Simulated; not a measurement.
**Ir4W: what a guessed cell relaxes into**

Where does this trial cell of Ir4W go when cell and atoms are let free?

Computed with an electronic-structure code (DFT PBE, scalar-relativistic, plane waves, PAW, unless a step's input says otherwise).

### 1 The system as given

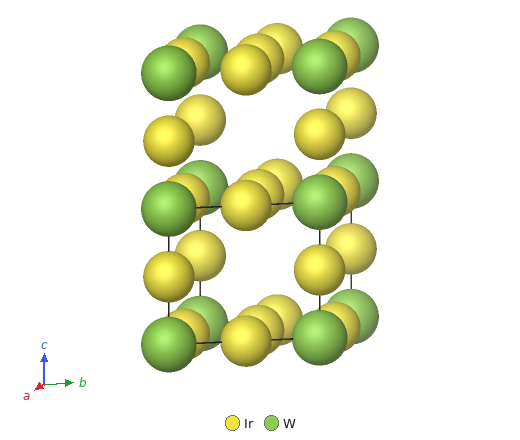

Start, viewed slightly off an axis; iridium yellow, tungsten green. 1×1×2 cells are drawn. Atoms on the faces are drawn again on the opposite ones.

Coordinates:

```
Ir W
1.0
     4.78168    0.00000    0.00000
    -2.39084    4.14105    0.00000
     0.00000    0.00000    4.11446
Ir W
4 1
Direct
  0.51150 0.00000 0.00000
  0.00000 0.51150 0.00000
  0.48850 0.48850 0.00000
  0.00000 0.00000 0.50000
  0.00000 0.00000 0.00000
```

The cell is invented: random cell by space group and Wyckoff sites (P-62m, No. 189). Its size is a rough estimate.

### 2 The guess as it stands, on a coarse mesh

File input.yaml:

```yaml
crystal:
  lattice:
    - [4.78167608, 0.0, 0.0]
    - [-2.39083804, 4.14105296, 0.0]
    - [0.0, 0.0, 4.11446196]
  atoms:
    - { symbol: Ir, position: [0.51150016, 0.0, 0.0] }
    - { symbol: Ir, position: [0.0, 0.51150016, 0.0] }
    - { symbol: Ir, position: [0.48849984, 0.48849984, 0.0] }
    - { symbol: Ir, position: [0.0, 0.0, 0.5] }
    - { symbol: W, position: [0.0, 0.0, 0.0] }
basis:
  ecutwfc: 420
kpoints:
  mp_grid: { grid: [6, 6, 4] }
hamiltonian:
  xc: pbe
scf:
  occupations: { method: gaussian, width: 0.1 }
  lower_state_search: "off"
output:
  forces: true
  stress: true
  eigenvalues: true
```

Started as:

```bash
dft run input.yaml --threads 1 --pin off --max-ram 2560MiB --backend cpu --events-out ev --progress --plain --runs-dir out
```

Standard output (excerpt; [...] marks lines left out):

```text
Warning: RAYON_NUM_THREADS=1 ignored (pool sized by the plan → 1); use --threads N
[...]
Pseudopotentials: kind: paw
Pseudopotential: Ir, paw, valence charge 17, recommended cutoff 420 eV (normal), Ir.paw
Pseudopotential: W, paw, valence charge 14, recommended cutoff 420 eV (normal), W.paw
Functional definition: PBE
[...]
Crystal: 5 atoms, lattice volume = 81.471 Å³
Basis set: ecut = 420 eV, 1579 PW (Γ), exchange–correlation on 64×64×60 points (8 copies of the dense FFT grid, shifted against one another)
Bands: 50, of which v1, the nominal top of the filled ones, is band 41 counted from 1 (40 counted from 0)
Symmetry: 12 space group operations
Space group: P-62m (ITA 189), of the structure as read, at distance tolerance 4.3e-5 Å
k-points: 21 of 144 (time reversal used)
[...]
SCF iter   1: F=—  HF=-58111.190589 eV  |F-HF|=—  |Δ(HF+E_count)|=         —  Δρ=1.35e-2  dr2=1.64e-1  ethr=1.77e-3  ⟨swp⟩=7.0  Hψ=4127  notcnv=0  defer=1
[...]
SCF iter   7: F=-58111.168816 eV  HF=-58111.168816 eV  |F-HF|=1.43e-9  |Δ(HF+E_count)|=  4.00e-10  Δρ=3.73e-6  dr2=7.82e-9  ethr=1.22e-10  ⟨swp⟩=10.6  Hψ=4397  notcnv=0
[...]
SCF converged after 7 iterations
Free energy (F): -58111.168816 eV
[...]
E sigma→0 (E₀):  -58111.160324 eV
Entropy (-TS):   -0.016985 eV (-3.397 meV/atom)
Fermi energy:    21.352331 eV
[...]
--- Forces (eV/Å), atoms counted from 1 ---
  atom   1  Ir    -1.37095497    -0.00000000     0.00000000
  atom   2  Ir     0.68547748    -1.18728183    -0.00000000
  atom   3  Ir     0.68547748     1.18728183    -0.00000000
  atom   4  Ir    -0.00000000    -0.00000000     0.00000000
  atom   5  W      0.00000000     0.00000000     0.00000000
[...]
--- Stress (GPa, compression-positive) ---
      102.721661      -0.000000      -0.000000
       -0.000000     102.721661      -0.000000
       -0.000000      -0.000000     104.263016
  P = ⅓ Tr σ = 103.2354 GPa (1032.354 kbar)
--- Band table (eV; the first three rows and the last of 21) ---
[...]
```

Wall time 12 s (1 thread of Arm Neoverse N1, shared host); peak memory 0.34 GiB.

The probe gives pressure 103.2 GPa, largest force 1.37 eV/Å, gap on this mesh none (metal). A guess like this is first relaxed loosely on the coarse mesh.

### 3 A loose first relaxation

input.yaml: that of step 2 with these lines changed.

```diff
@@ -24 +24,6 @@
   eigenvalues: true
+relax:
+  adjacent_minimum: "off"
+  f_tol: 0.04
+  max_steps: 70
+  cell: { stress_tol: 0.4 }
```

Started as:

```bash
dft run input.yaml --threads 1 --pin off --max-ram 2560MiB --backend cpu --events-out ev --progress --plain --runs-dir out
```

Standard output:

```text
Warning: RAYON_NUM_THREADS=1 ignored (pool sized by the plan → 1); use --threads N
Engine: dft, aarch64-unknown-linux-gnu
Pseudopotentials: kind: paw
Pseudopotential: Ir, paw, valence charge 17, recommended cutoff 420 eV (normal), Ir.paw
Pseudopotential: W, paw, valence charge 14, recommended cutoff 420 eV (normal), W.paw
Functional definition: PBE
  parameter kappa = 0.804
  parameter beta = 0.06672455060314922
  exchange = pbe_x(kappa = kappa, mu = beta*pi^2/3)
  correlation = pbe_c(beta = beta)
Crystal: 5 atoms, lattice volume = 81.471 Å³
Basis set: ecut = 420 eV, 1579 PW (Γ), exchange–correlation on 64×64×60 points (8 copies of the dense FFT grid, shifted against one another)
Bands: 50, of which v1, the nominal top of the filled ones, is band 41 counted from 1 (40 counted from 0)
Symmetry: 12 space group operations
Space group: P-62m (ITA 189), of the structure as read, at distance tolerance 4.3e-5 Å
k-points: 21 of 144 (time reversal used)
Non-local potential: Ir, projectors of the file, l = 0: 3, l = 1: 2, l = 2: 2, l = 3: 1
Non-local potential: W, projectors of the file, l = 0: 3, l = 1: 2, l = 2: 2, l = 3: 1
PAW form: soft (Blöchl's): semilocal exchange-correlation on the pseudo side does not see the compensation charge
PAW one-centre angular grid: Ir, 590 points (default); XC on 64 Gauss nodes
PAW one-centre angular grid: W, 590 points (default); XC on 64 Gauss nodes
Initial density: superposition of atomic densities (neutral atoms: chi_scale 0, normalization atom), corrected by the library's trained network
Initial wavefunctions: pseudopotential atomic-orbital guess
Functional: x = pbe(κ = 0.804, μ = 0.2195149727645171), c = pbe(β = 0.06672455060314922)
SCF iter   1: F=—  HF=-58111.190589 eV  |F-HF|=—  |Δ(HF+E_count)|=         —  Δρ=1.35e-2  dr2=1.64e-1  ethr=1.77e-3  ⟨swp⟩=7.0  Hψ=4127  notcnv=0  defer=1
preconditioner: auto → LDOS  [metal: Δε(μ)=0.092 eV  Ē_g=7.288 eV  σ=0.100 eV  W_gap=0.46  n_scr=26 (ndim 8)  ℏωp=26.7 eV  f_vac=0.034  D(μ)=3.08/eV (n_scr^D=20)  β→1.0]
SCF iter   2: F=—  HF=-58111.185539 eV  |F-HF|=—  |Δ(HF+E_count)|=   5.05e-3  Δρ=7.99e-3  dr2=7.33e-2  ethr=2.00e-4  ⟨swp⟩=2.0  Hψ=1901  notcnv=0  defer=59
SCF iter   3: F=—  HF=-58111.169241 eV  |F-HF|=—  |Δ(HF+E_count)|=   1.63e-2  Δρ=1.54e-3  dr2=2.90e-3  ethr=8.94e-5  ⟨swp⟩=2.0  Hψ=1492  notcnv=0  defer=59
SCF iter   4: F=—  HF=-58111.168911 eV  |F-HF|=—  |Δ(HF+E_count)|=   3.30e-4  Δρ=3.30e-4  dr2=1.81e-4  ethr=3.54e-6  ⟨swp⟩=2.0  Hψ=1320  notcnv=0  defer=54
SCF iter   5: F=—  HF=-58111.168889 eV  |F-HF|=—  |Δ(HF+E_count)|=   2.15e-5  Δρ=8.80e-5  dr2=6.65e-6  ethr=2.21e-7  ⟨swp⟩=2.0  Hψ=1372  notcnv=0  defer=54
SCF iter   6: F=—  HF=-58111.168816 eV  |F-HF|=—  |Δ(HF+E_count)|=   7.28e-5  Δρ=1.56e-5  dr2=1.23e-7  ethr=8.11e-9  ⟨swp⟩=2.0  Hψ=1760  notcnv=0  defer=40
SCF iter   7: F=-58111.168816 eV  HF=-58111.168816 eV  |F-HF|=1.47e-9  |Δ(HF+E_count)|=  5.02e-10  Δρ=3.73e-6  dr2=7.87e-9  ethr=1.22e-10  ⟨swp⟩=10.6  Hψ=4398  notcnv=0
SCF 1 converged in 7 iterations: F = -58111.168816 eV  dr2 = 7.87e-9
relax step   1: F+E_penalty+E_count = -58111.16881624 eV  Δ(F+E_penalty+E_count) = +0.000e0 eV  max|allowed force component| = 1.371e0 eV/Å  Δτ_max = 0.0000 Å  P = +103.235 GPa  Ω = 81.471 Å³  (7 SCF iters, dr2 threshold 1.00e-7 eV, accepted)
Crystal: 5 atoms, lattice volume = 92.704 Å³
Basis set: ecut = 420 eV, 1737 PW (Γ), exchange–correlation on 64×64×60 points (8 copies of the dense FFT grid, shifted against one another)
Initial density: handed on by an earlier stage of this run
Initial wavefunctions: those handed on with the density
iter 1 solved again at ethr=5.33e-4 eV; its pass at ethr=3.10e-3 eV (dr2=4.37e-1 eV) is discarded
SCF iter   1: F=—  HF=-58116.252540 eV  |F-HF|=—  |Δ(HF+E_count)|=         —  Δρ=1.32e-2  dr2=4.34e-1  ethr=5.33e-4  ⟨swp⟩=1.4  Hψ=4961  notcnv=0
preconditioner: auto → LDOS  [metal: Δε(μ)=0.040 eV  Ē_g=6.315 eV  σ=0.100 eV  W_gap=0.22  n_scr=26 (ndim 8)  ℏωp=25.0 eV  f_vac=0.073  D(μ)=5.06/eV (n_scr^D=46)  β→1.0]
SCF iter   2: F=—  HF=-58116.191974 eV  |F-HF|=—  |Δ(HF+E_count)|=   6.06e-2  Δρ=9.14e-3  dr2=1.02e-1  ethr=5.30e-4  ⟨swp⟩=2.2  Hψ=1682  notcnv=0
SCF iter   3: F=—  HF=-58116.174707 eV  |F-HF|=—  |Δ(HF+E_count)|=   1.73e-2  Δρ=1.95e-3  dr2=3.03e-3  ethr=1.24e-4  ⟨swp⟩=2.0  Hψ=1712  notcnv=0  defer=21
SCF iter   4: F=—  HF=-58116.173868 eV  |F-HF|=—  |Δ(HF+E_count)|=   8.40e-4  Δρ=4.32e-4  dr2=1.67e-4  ethr=3.70e-6  ⟨swp⟩=2.1  Hψ=1457  notcnv=0  defer=21
SCF iter   5: F=—  HF=-58116.173852 eV  |F-HF|=—  |Δ(HF+E_count)|=   1.57e-5  Δρ=1.35e-4  dr2=1.87e-5  ethr=2.04e-7  ⟨swp⟩=2.0  Hψ=1387  notcnv=0  defer=21
SCF iter   6: F=—  HF=-58116.173853 eV  |F-HF|=—  |Δ(HF+E_count)|=   4.65e-7  Δρ=3.42e-5  dr2=1.45e-6  ethr=2.29e-8  ⟨swp⟩=2.0  Hψ=1329  notcnv=0  defer=21
SCF iter   7: F=-58116.173852 eV  HF=-58116.173853 eV  |F-HF|=7.13e-8  |Δ(HF+E_count)|=   4.68e-8  Δρ=8.52e-6  dr2=9.49e-8  ethr=6.10e-10  ⟨swp⟩=9.8  Hψ=4151  notcnv=0
SCF 2 converged in 7 iterations: F = -58116.173852 eV  dr2 = 9.49e-8
relax step   2: F+E_penalty+E_count = -58116.17385247 eV  Δ(F+E_penalty+E_count) = -5.005e0 eV  max|allowed force component| = 5.691e-1 eV/Å  Δτ_max = 0.0152 Å  P = +44.083 GPa  Ω = 92.704 Å³  energy of the carried Pulay correction = -6.666e-3 eV  (7 SCF iters, dr2 threshold 5.00e-7 eV, accepted)
Crystal: 5 atoms, lattice volume = 102.490 Å³
Basis set: ecut = 420 eV, 2025 PW (Γ), exchange–correlation on 64×64×60 points (8 copies of the dense FFT grid, shifted against one another)
iter 1 solved again at ethr=2.52e-4 eV; its pass at ethr=3.10e-3 eV (dr2=2.07e-1 eV) is discarded
SCF iter   1: F=—  HF=-58118.024376 eV  |F-HF|=—  |Δ(HF+E_count)|=         —  Δρ=9.03e-3  dr2=2.06e-1  ethr=2.52e-4  ⟨swp⟩=2.0  Hψ=4541  notcnv=0
preconditioner: auto → LDOS  [metal: Δε(μ)=0.035 eV  Ē_g=5.607 eV  σ=0.100 eV  W_gap=0.20  n_scr=26 (ndim 8)  ℏωp=23.8 eV  f_vac=0.095  D(μ)=7.37/eV (n_scr^D=70)  β→1.0]
SCF iter   2: F=—  HF=-58117.996974 eV  |F-HF|=—  |Δ(HF+E_count)|=   2.74e-2  Δρ=4.33e-3  dr2=1.66e-2  ethr=2.51e-4  ⟨swp⟩=2.0  Hψ=1669  notcnv=0
SCF iter   3: F=—  HF=-58117.995496 eV  |F-HF|=—  |Δ(HF+E_count)|=   1.48e-3  Δρ=1.59e-3  dr2=2.65e-3  ethr=2.03e-5  ⟨swp⟩=2.1  Hψ=1591  notcnv=0
SCF iter   4: F=—  HF=-58117.994773 eV  |F-HF|=—  |Δ(HF+E_count)|=   7.23e-4  Δρ=4.11e-4  dr2=3.11e-4  ethr=3.23e-6  ⟨swp⟩=2.5  Hψ=1688  notcnv=0
SCF iter   5: F=—  HF=-58117.994704 eV  |F-HF|=—  |Δ(HF+E_count)|=   6.85e-5  Δρ=1.16e-4  dr2=2.33e-5  ethr=3.79e-7  ⟨swp⟩=1.4  Hψ=1068  notcnv=0
SCF iter   6: F=—  HF=-58117.994702 eV  |F-HF|=—  |Δ(HF+E_count)|=   2.22e-6  Δρ=2.96e-5  dr2=1.19e-6  ethr=2.84e-8  ⟨swp⟩=2.1  Hψ=1424  notcnv=0
SCF iter   7: F=-58117.994702 eV  HF=-58117.994702 eV  |F-HF|=1.13e-7  |Δ(HF+E_count)|=   9.53e-8  Δρ=9.30e-6  dr2=1.46e-7  ethr=6.10e-10  ⟨swp⟩=6.8  Hψ=3936  notcnv=0
SCF 3 converged in 7 iterations: F = -58117.994702 eV  dr2 = 1.46e-7
relax step   3: F+E_penalty+E_count = -58117.99470225 eV  Δ(F+E_penalty+E_count) = -1.821e0 eV  max|allowed force component| = 2.379e-1 eV/Å  Δτ_max = 0.0118 Å  P = +15.380 GPa  Ω = 102.490 Å³  energy of the carried Pulay correction = -1.181e-2 eV  (7 SCF iters, dr2 threshold 5.00e-7 eV, accepted)
[... 12 lines left out ...]
relax step   4: F+E_penalty+E_count = -58118.42395023 eV  Δ(F+E_penalty+E_count) = -4.292e-1 eV  max|allowed force component| = 6.153e-2 eV/Å  Δτ_max = 0.0170 Å  P = +0.462 GPa  Ω = 110.470 Å³  energy of the carried Pulay correction = -1.563e-2 eV  (7 SCF iters, dr2 threshold 5.00e-7 eV, accepted)
[... 10 lines left out ...]
relax step   5: F+E_penalty+E_count = -58118.42524589 eV  Δ(F+E_penalty+E_count) = -1.296e-3 eV  max|allowed force component| = 1.057e-3 eV/Å  Δτ_max = 0.0108 Å  P = -0.108 GPa  Ω = 110.790 Å³  energy of the carried Pulay correction = -1.578e-2 eV  (6 SCF iters, dr2 threshold 5.00e-7 eV, accepted)
[... 13 lines left out ...]
relax step   6: F+E_penalty+E_count = -58118.51161739 eV  Δ(F+E_penalty+E_count) = -8.637e-2 eV  max|allowed force component| = 1.027e-3 eV/Å  Δτ_max = 0.0000 Å  P = +1.515 GPa  Ω = 110.790 Å³  stress off target by 2.84e0 GPa  SCF on the basis re-selected at this cell (its energy is not comparable with the rows above)  (8 SCF iters)
[... 11 lines left out ...]
relax step   7: F+E_penalty+E_count = -58118.52082527 eV  Δ(F+E_penalty+E_count) = -9.208e-3 eV  max|allowed force component| = 1.081e-3 eV/Å  Δτ_max = 0.0004 Å  P = +0.171 GPa  Ω = 111.944 Å³  energy of the carried Pulay correction = -4.061e-4 eV  (6 SCF iters, dr2 threshold 5.00e-7 eV, accepted)
iter 1 solved again at ethr=2.64e-7 eV; its pass at ethr=3.10e-3 eV (dr2=2.16e-4 eV) is discarded
SCF iter   1: F=—  HF=-58118.521009 eV  |F-HF|=—  |Δ(HF+E_count)|=         —  Δρ=1.02e-4  dr2=4.70e-7  ethr=2.64e-7  ⟨swp⟩=3.9  Hψ=6446  notcnv=0
preconditioner: auto → LDOS  [metal: Δε(μ)=0.006 eV  Ē_g=5.075 eV  σ=0.100 eV  W_gap=0.03  n_scr=26 (ndim 8)  ℏωp=22.7 eV  f_vac=0.108  D(μ)=10.20/eV (n_scr^D=132)  β→1.0]
SCF iter   2: F=—  HF=-58118.521218 eV  |F-HF|=—  |Δ(HF+E_count)|=   2.10e-4  Δρ=5.59e-6  dr2=2.44e-8  ethr=5.73e-10  ⟨swp⟩=2.9  Hψ=2131  notcnv=0
SCF iter   3: F=—  HF=-58118.521218 eV  |F-HF|=—  |Δ(HF+E_count)|=   3.24e-9  Δρ=2.89e-6  dr2=3.55e-9  ethr=3.90e-12  ⟨swp⟩=7.9  Hψ=4693  notcnv=0
SCF iter   4: F=-58118.521218 eV  HF=-58118.521218 eV  |F-HF|=2.44e-9  |Δ(HF+E_count)|=   2.76e-9  Δρ=1.41e-6  dr2=2.18e-9  ethr=3.90e-12  ⟨swp⟩=4.5  Hψ=3293  notcnv=0
SCF 8 converged in 4 iterations: F = -58118.521218 eV  dr2 = 2.18e-9
relax step   8: F+E_penalty+E_count = -58118.52121832 eV  Δ(F+E_penalty+E_count) = -3.931e-4 eV  max|allowed force component| = 1.080e-3 eV/Å  Δτ_max = 0.0000 Å  P = +0.162 GPa  Ω = 111.944 Å³  stress off target by 3.00e-1 GPa  SCF on the basis re-selected at this cell (its energy is not comparable with the rows above)  (4 SCF iters)
basis re-selected at this cell: Δ(F+E_penalty+E_count) = -3.931e-4 eV, ΔP = -0.009 GPa vs the last step (what re-selecting the basis moved, of the pressure what is left beyond the Pulay correction that the steps carried, after the strain that the cell walked since its last selection, with what the two solves' SCF thresholds leave and, on support functions, any second-order correction that the steps lacked; it is no measure of the basis error at this ecutwfc). This SCF's stress stands 3.00e-1 GPa from its target on what of the cell is left free (relax.cell.stress_tol is 4.00e-1 GPa) and its largest allowed force component is 1.08e-3 eV/Å (relax.f_tol is 4.00e-2 eV/Å): within both
SCF converged after 4 iterations
Free energy (F): -58118.521218 eV
Harris-Foulkes:  -58118.521218 eV  (|F-HF|=2.44e-9)
Internal energy: -58118.470207 eV  (E = F + TS)
E sigma→0 (E₀):  -58118.495713 eV
Entropy (-TS):   -0.051011 eV (-10.202 meV/atom)
Fermi energy:    13.819104 eV
--- Per-component energies (eV) ---
  E_band       = -1262.764718
  E_kinetic    = 2932.711695
  E_local      = -9444.757495  (includes V_loc(G=0)·N_el)
  E_nonlocal   = 299.739212
  E_hartree    = 3715.416698
  E_xc         = -1329.071074
  E_vxc        = -1425.671591  (∫ρ·V_xc dr)
  E_paw        = -45458.338391  (= ΣΔE_a)
  E_vpaw       = -1055.620484  (= ΣTr[D̂ρ^β])
  E_aug_tail   = 0.000205  (compensation charges beyond the density's cutoff)
  E_ewald      = -8834.171056
  E_smearing   = -0.051011  (= −TS)
  E_closure    = -0.000000  (closes the sum)
  Σ components = -58118.521218   (vs F -58118.521218, Δ=0.00e0)
--- Forces (eV/Å), atoms counted from 1 ---
  atom   1  Ir     0.00108050    -0.00000000     0.00000000
  atom   2  Ir    -0.00054025     0.00093574     0.00000000
  atom   3  Ir    -0.00054025    -0.00093574    -0.00000000
  atom   4  Ir     0.00000000     0.00000000    -0.00000000
  atom   5  W     -0.00000000     0.00000000     0.00000000
  max |Σ_I F_I| component: 1.54e-19 eV/Å
--- Stress (GPa, compression-positive) ---
        0.092940       0.000000      -0.000000
       -0.000000       0.092940       0.000000
       -0.000000       0.000000       0.299623
  P = ⅓ Tr σ = 0.1618 GPa (1.618 kbar)
--- Band table (eV; the first three rows and the last of 21) ---
  k-point 0: bands = ["-78.0705", "-78.0117", "-78.0117", "-77.4773", "-60.2443", "-35.5480", "-35.2447", "-35.2447", "-34.9893", "-34.7997", "-34.7345", "-34.7104", "-34.7104", "-34.6410", "-34.6410", "-34.1771", "-34.1771", "-24.5295", "-24.4744", "-24.4744", "5.6024", "7.4167", "7.4915", "7.4915", "8.0911", "8.7434", "8.7434", "9.8525", "10.5996", "11.5110", "11.5110", "12.2996", "12.2996", "12.6717", "12.6717", "13.6615", "14.0240", "14.0240", "14.3511", "14.3511", "15.0846", "15.4352", "15.7871", "15.7871", "16.2776", "16.5328", "17.4505", "17.4505", "18.1510", "18.1510"]
  k-point 1: bands = ["-78.0705", "-78.0117", "-78.0117", "-77.4772", "-60.2454", "-35.5480", "-35.2446", "-35.2446", "-34.9565", "-34.7997", "-34.7353", "-34.7104", "-34.7104", "-34.6411", "-34.6411", "-34.1770", "-34.1770", "-24.6140", "-24.4761", "-24.4761", "5.7698", "7.5035", "7.5139", "7.5139", "9.0368", "9.0994", "9.0994", "9.8027", "10.9367", "11.5455", "11.5455", "12.2143", "12.2143", "12.4663", "12.4663", "13.2326", "13.6520", "13.7784", "13.7784", "14.1922", "14.1922", "15.7838", "15.7838", "15.8650", "16.4792", "16.5328", "17.6783", "17.6783", "18.1263", "18.1263"]
  k-point 2: bands = ["-78.0705", "-78.0117", "-78.0117", "-77.4770", "-60.2465", "-35.5480", "-35.2445", "-35.2445", "-34.9232", "-34.7997", "-34.7363", "-34.7103", "-34.7103", "-34.6412", "-34.6412", "-34.1769", "-34.1769", "-24.6982", "-24.4777", "-24.4777", "5.9095", "7.5363", "7.5363", "7.5393", "9.6073", "9.6073", "9.7545", "11.0918", "11.4381", "11.5773", "11.5773", "11.6047", "11.6047", "11.9686", "12.7484", "12.7484", "13.4206", "13.4206", "13.6426", "13.8581", "14.0721", "14.0721", "15.6574", "15.6574", "16.5328", "16.6900", "18.0810", "18.0810", "18.1040", "18.1040"]
  k-point 20: bands = ["-78.0411", "-78.0411", "-78.0117", "-77.4771", "-60.2471", "-35.2332", "-35.2332", "-35.1173", "-34.9248", "-34.9248", "-34.9228", "-34.8226", "-34.6890", "-34.6890", "-34.6414", "-34.1767", "-34.1767", "-24.6996", "-24.5215", "-24.5215", "9.0184", "9.0184", "9.3948", "9.6646", "9.9894", "10.0314", "10.0314", "10.8176", "10.8176", "11.0308", "11.0308", "11.1229", "11.1229", "11.8080", "11.8080", "12.0741", "12.6243", "13.0102", "13.0102", "13.4707", "13.4707", "13.6986", "13.7876", "14.4937", "14.4937", "14.6097", "14.8425", "16.1186", "16.1186", "17.8245"]
--- Relaxed structure (6 steps of the walk, 6 accepted, 2 SCFs on fresh bases) ---
  F+E_penalty+E_count = -58118.52121832 eV   max|allowed force component| = 1.080e-3 eV/Å   (the final SCF, on the basis selected at the relaxed cell)
  cell:  # Å, volume = 111.9435 Å³
    - [5.208242958739581, -7.89307281673525e-18, -2.1887896955452386e-17]
    - [-2.6041214793697907, 4.510470711349906, 1.0943948477726194e-17]
    - [-1.8833755753965697e-17, 1.270399066248487e-33, 4.765252699544963]
  atoms:
    - { symbol: Ir, position: [0.4999565631674239, 4.1890878797322224e-19, 2.4823740994395813e-19] }
    - { symbol: Ir, position: [5.551115123125783e-17, 0.499956563167424, -1.2411870497197887e-19] }
    - { symbol: Ir, position: [0.500043436832576, 0.500043436832576, -1.2411870497197907e-19] }
    - { symbol: Ir, position: [-4.562926775403222e-20, 4.1890878797322233e-19, 0.49999999999999994] }
    - { symbol: W, position: [-4.5629267754033447e-20, 4.189087879732224e-19, -7.637634575656253e-35] }
```

Run time: 2.2 min. Hardware: 1 thread of Arm Neoverse N1, shared host; peak memory 0.39 GiB.

Step by step:

| step | energy from step 1 (eV/cell) | largest force component (eV/Å) | pressure (GPa) | volume (Å³) |
| --- | --- | --- | --- | --- |
| 1 | 0.0000 | 1.3710 | 103.24 | 81.47 |
| 2 | -5.0050 | 0.5691 | 44.08 | 92.70 |
| 3 | -6.8259 | 0.2379 | 15.38 | 102.49 |
| 4 | -7.2551 | 0.0615 | 0.46 | 110.47 |
| 5 | -7.2564 | 0.0011 | -0.11 | 110.79 |
| 6 | -7.3428 | 0.0010 | 1.52 | 110.79 |
| 7 | -7.3520 | 0.0011 | 0.17 | 111.94 |
| 8 | -7.3524 | 0.0011 | 0.16 | 111.94 |

Step 1 is the start. Steps 6, 8 each repeat the geometry before them on a plane-wave basis chosen anew, so the energy can jump there without any move.

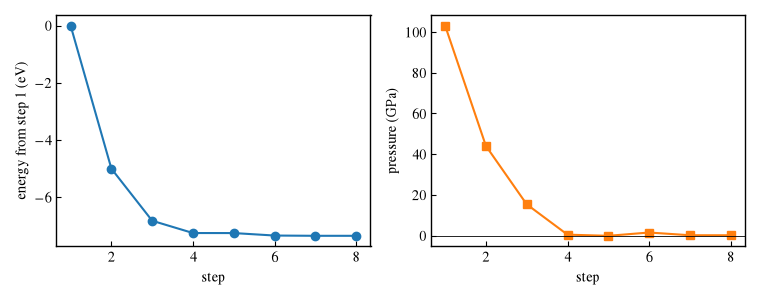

Energy and pressure along the relaxation.

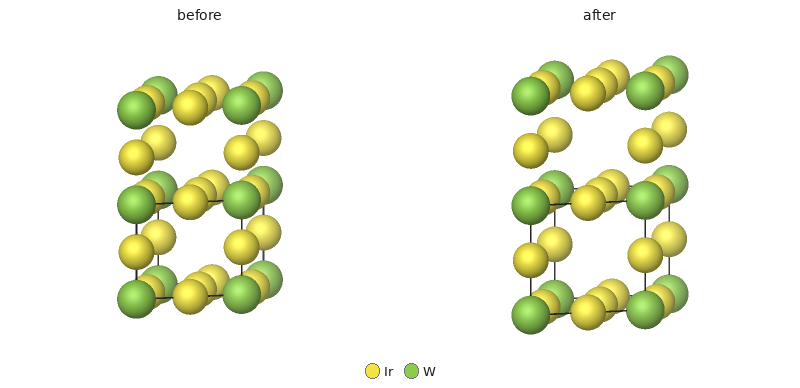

Before and after, at one scale.

|  | before | after | change |
| --- | --- | --- | --- |
| a (Å) | 4.782 | 5.208 | +8.9 % |
| b (Å) | 4.782 | 5.208 | +8.9 % |
| c (Å) | 4.114 | 4.765 | +15.8 % |
| volume (Å³/atom) | 16.29 | 22.39 | +37.4 % |
| shortest distance (Å) | 2.057 | 2.383 | +15.8 % |
| space group (0.01 Å) | P-62m | P6/mmm | changed |

[end of part 1 of 2]
